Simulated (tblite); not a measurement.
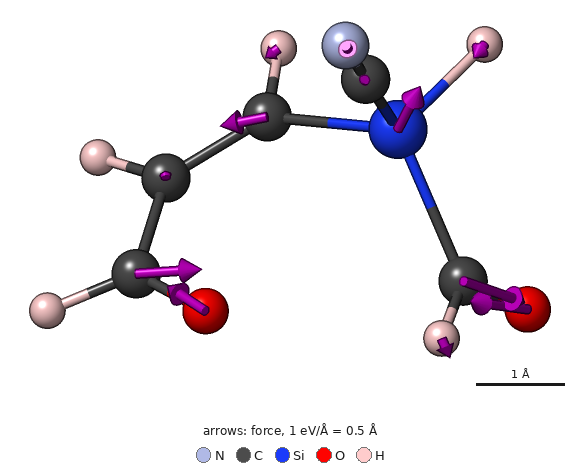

Starting geometry of C5H5NO2Si with the computed forces as purple arrows. A ball-and-stick model, seen at a tilt.

Computed with GFN2-xTB geometry optimisation, gas phase (tblite). 

What follows when this structure is relaxed?

It isn't relaxed: the largest force vector, on a C atom, is 2.36 eV/Å. The final displacements have little in common with the starting forces (cosine between the two patterns 0.21). The energy falls by 0.398 eV in 111 geometry steps. An O atom moves most after the best rigid fit: 1.04 Å. Largest moves by element: O 1.04 Å, H 0.62 Å, C 0.31 Å, N 0.25 Å, Si 0.14 Å. Some distances before and after: O–Si 3.099 → 2.443 Å, C–Si 1.882 → 1.929 Å, C–Si 1.850 → 1.890 Å, C–Si 1.904 → 1.866 Å. Among the angles between lasting bonds that change: Si–C–C 129.8° → 120.8°, C–C–C 126.0° → 117.0°, Si–C–H 111.3° → 119.3°. Among other motions, groups turn about C–Si by about 55°.

Cost: the GFN2-xTB geometry optimisation behind this (14 atoms in its input) took 2.5 s on one thread of Intel Xeon at 2.5 GHz, with a peak memory of 0.18 GiB. The host was shared, so the time is rough.
